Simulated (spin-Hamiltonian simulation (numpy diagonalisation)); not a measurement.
# A muon and three ¹⁹F nuclei

Without an applied field, a muon's spin precesses in the fields of nearby nuclear moments. The curve is computed for a muon at rest with two ¹⁹F nuclei at 1.26 Å, 148° apart, and a third at 2.54 Å, averaged over a powder.

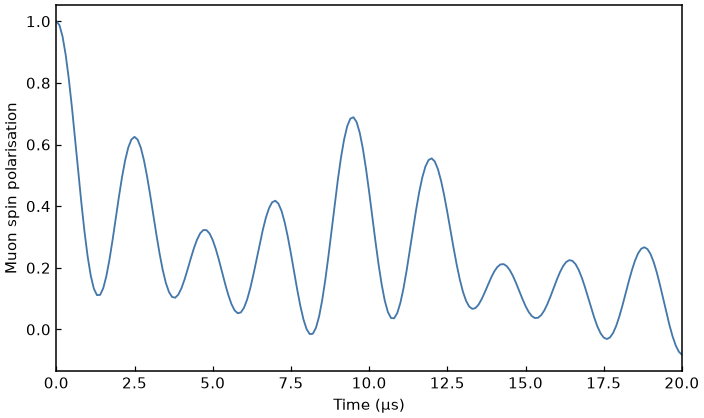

The polarisation first falls to 0.11 at 1.3 µs. The beat pattern contains several frequencies, the strongest near 0.43 MHz. They scale with the dipolar frequency (μ₀/4π) h γ_μ γ_n / r³, 0.179 MHz for the nearest ¹⁹F nuclei, and so with 1/r³: the signal measures the distance to them.
